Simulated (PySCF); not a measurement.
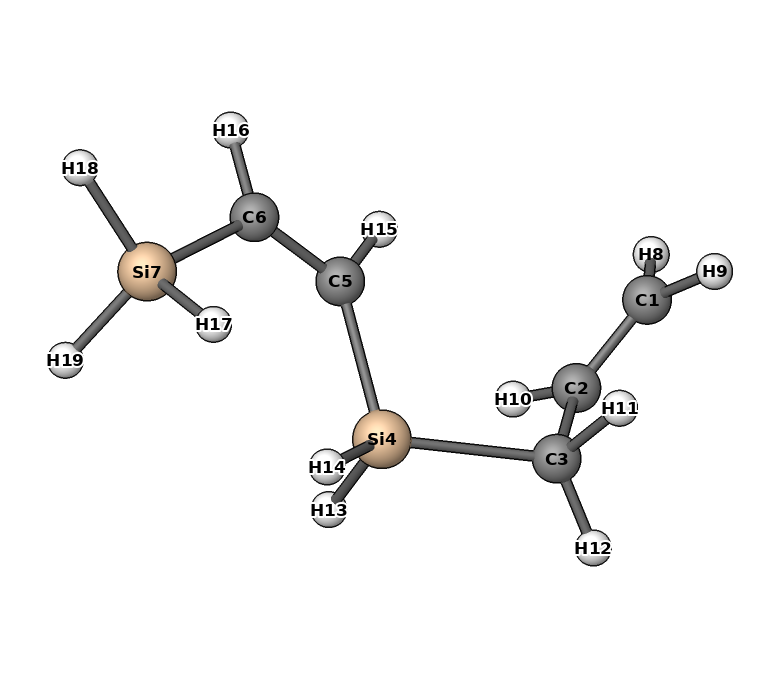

The questions are on isotropic NMR shieldings of the H atoms. Geometry: a frame of a GFN2-xTB molecular-dynamics simulation, not a minimum. Level of theory: GIAO PBE0/pcSseg-1 NMR shielding, non-relativistic, gas phase (PySCF 2.14.0).

List the isotropic NMR shieldings of the H atoms.

```csv
atom,σ (ppm)
H8,26.53
H9,26.37
H10,25.62
H11,27.57
H12,28.42
H13,27.30
H14,26.67
H15,23.73
H16,23.57
H17,27.70
H18,27.31
H19,28.06
```

The PBE0/pcSseg-1 NMR shielding run behind this (19 atoms in its input) took 85 s (wall time) on one thread (processor not recorded).
